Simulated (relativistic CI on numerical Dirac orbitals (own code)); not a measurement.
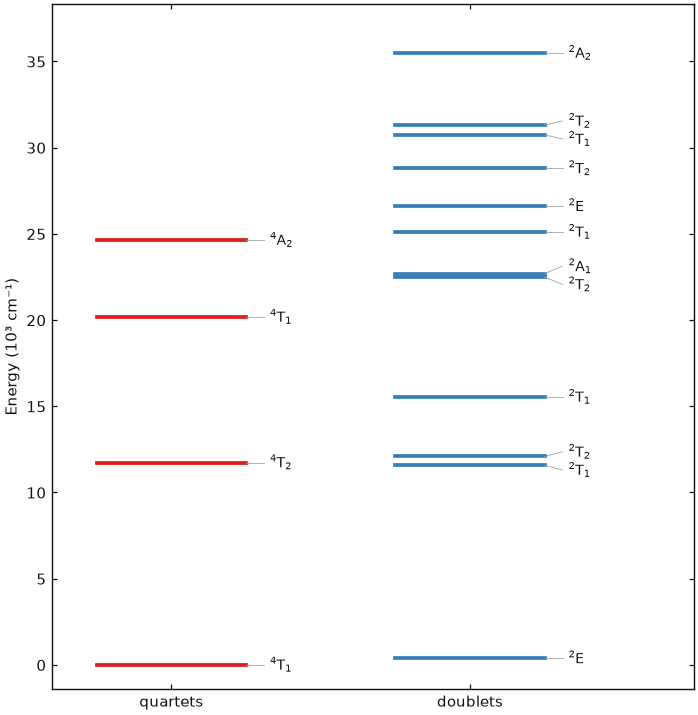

Terms of a d⁷ ion in a cubic field. Parametric ligand-field model of a d shell (Racah B and C, crystal field, no spin-orbit coupling), computed by exact diagonalisation.

Q: Estimate 10Dq, B and C, and say whether the site is octahedral or tetrahedral.

A: Octahedral, |10Dq| = 12,900 cm⁻¹, B = 640 cm⁻¹, C = 2,800 cm⁻¹. The ground term is ⁴T₁, high spin, with 2.0 electrons in the e pair. Lowest spin-allowed bands: ⁴T₂ at 11,700 cm⁻¹, ⁴T₁ at 20,200 cm⁻¹ and ⁴A₂ at 24,600 cm⁻¹. Lowest spin-forbidden terms: ²E at 381 cm⁻¹ and ²T₁ at 11,600 cm⁻¹.
